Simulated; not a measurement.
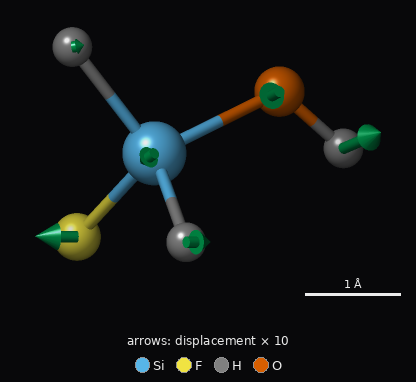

This is a relaxation of SiH3OF. The starting structure is drawn; green arrows show the displacements, magnified 10 times. The two geometries are superimposed by the best rigid fit.

A ball-and-stick model, seen at a tilt.

All numbers below come from RKS PBE0-D4/def2-TZVP.

Input file:
```yaml
crystal:
  periodic: [false, false, false]
  atoms:
    - {symbol: Si, position_ang: [-0.948465, -0.541914, 0.075380]}
    - {symbol: F, position_ang: [-0.593381, 0.177069, -1.319575]}
    - {symbol: H, position_ang: [-0.296457, -1.869066, 0.005924]}
    - {symbol: H, position_ang: [-2.416387, -0.607828, 0.191074]}
    - {symbol: O, position_ang: [-0.413291, 0.357610, 1.318237]}
    - {symbol: H, position_ang: [0.533750, 0.507127, 1.392420]}
basis:
  gaussian: {orbitals: def2-TZVP}
hamiltonian: {xc: pbe0, dispersion: d4}
relax: {f_tol: 0.005, max_steps: 200}
```

Launched with:
```bash
dft run in.yaml --threads 4 --pin off --events-out ev --progress --plain --max-ram 9574MiB
```

Q: What happened in the run?

A: The energy falls by 0.16 kcal/mol in 6 geometry steps. Largest force component: 0.55 eV/Å at the start, 0.00047 eV/Å at the end. The atom that moves furthest after the best rigid fit is H6 (0.076 Å). By element the largest moves are H 0.076 Å, F 0.046 Å, O 0.043 Å, Si 0.027 Å. Some distances before and after: Si1–F2 1.609 → 1.596 Å, Si1–O5 1.625 → 1.630 Å. Cost: 6.5 s on 4 threads of Arm Neoverse V1 (shared host).
